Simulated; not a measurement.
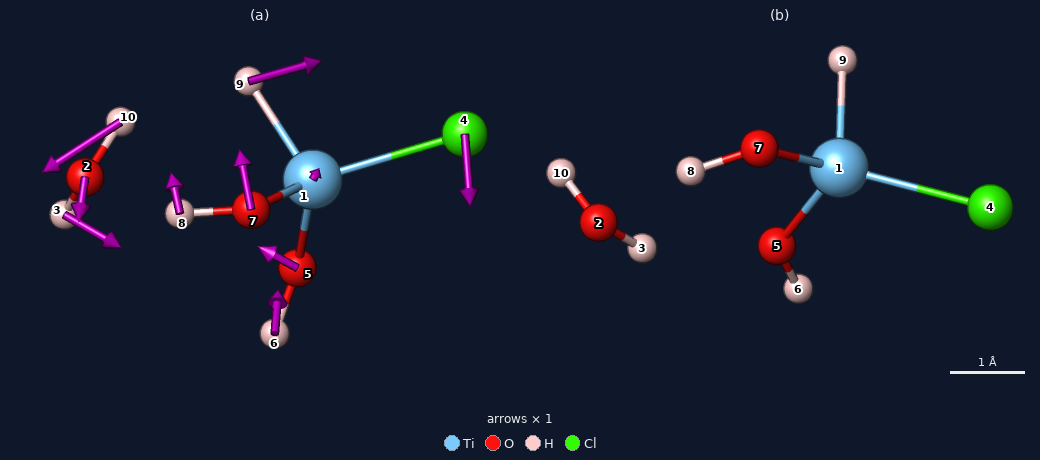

The structure of TiH5O3Cl before (left) and after (right) a relaxation, at one scale. The purple arrows give the displacements, at their true length.

A ball-and-stick model, seen from a free direction.

The run was meant to prepare an end point of a later path (reaction) calculation, from a guessed geometry; whether the relaxed structure still is that end point isn't judged here.

Computed with an electronic-structure code, RKS PBE0-D4/def2-SVP. (no spin polarisation; force threshold 0.03 eV/Å; at most 50 steps)

**Describe what moved and what it gained.**

The largest move after the best rigid fit is that of H10, 1.30 Å. By element the largest moves are H 1.30 Å, Cl 1.03 Å, O 0.86 Å, Ti 0.18 Å. Some distances before and after: Ti1–H10 2.762 → 3.813 Å, Ti1–H3 3.495 → 2.940 Å, Ti1–O2 3.121 → 3.392 Å, Ti1–O5 1.757 → 1.788 Å. Among the angles between lasting bonds that change: Ti1–O5–H6 141.8° → 133.6°, O5–Ti1–O7 112.4° → 106.2°, Cl4–Ti1–O7 113.5° → 116.9°. Among other motions, groups turn about Ti1–O5 by about 145°, Ti1–O7 by about 50°. Over 24 accepted moves (26 points after the start) the energy falls by 4.57 kcal/mol. Largest force component: 0.53 eV/Å at the start, 0.012 eV/Å at the end. The line search rejected the trial steps at points 9, 22 of the run, counted from 0.

Run time: the PBE0-D4/def2-SVP relaxation behind this (10 atoms in its input) took 1.8 min (wall time) on 4 threads of Intel Xeon Platinum 8259CL (Skylake/Cascade Lake), with a peak memory of 0.33 GiB. Launch command: `dft run input.yaml --threads 4 --pin off --max-ram 5120MiB --backend cpu --events-out ev --progress --plain --runs-dir out`. The host was shared, so the time is rough. The program was a development build.
